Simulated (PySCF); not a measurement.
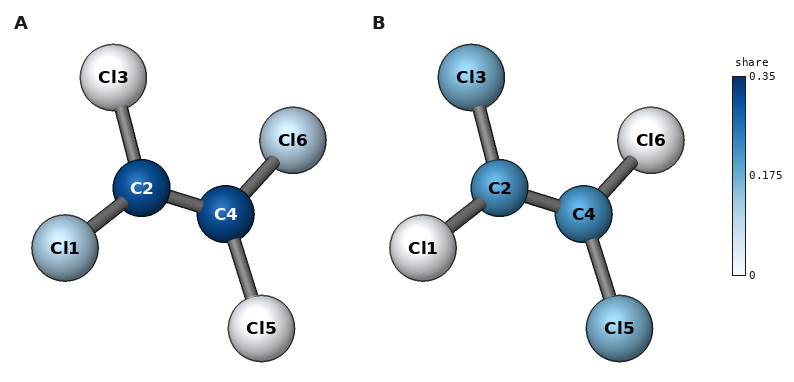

Each panel colours the atoms by their Löwdin share in one orbital (up to four of the largest shares; other atoms are shown as zero). Geometry: a frame of a GFN2-xTB molecular-dynamics simulation, not a minimum. Computed with PBE0/def2-SVPD (PySCF 2.14.0).

The panels show the HOMO, LUMO, in some order. Which is which?

Answer. A: LUMO, −1.25 eV; C4 0.31, C2 0.30, Cl1 0.11, Cl6 0.10
B: HOMO, −7.47 eV; C4 0.22, C2 0.21, Cl3 0.16, Cl5 0.15

Time and hardware: the TDDFT PBE0/def2-SVPD run behind this (6 atoms in its input) needed 30 s (wall time) on one thread (processor not recorded).
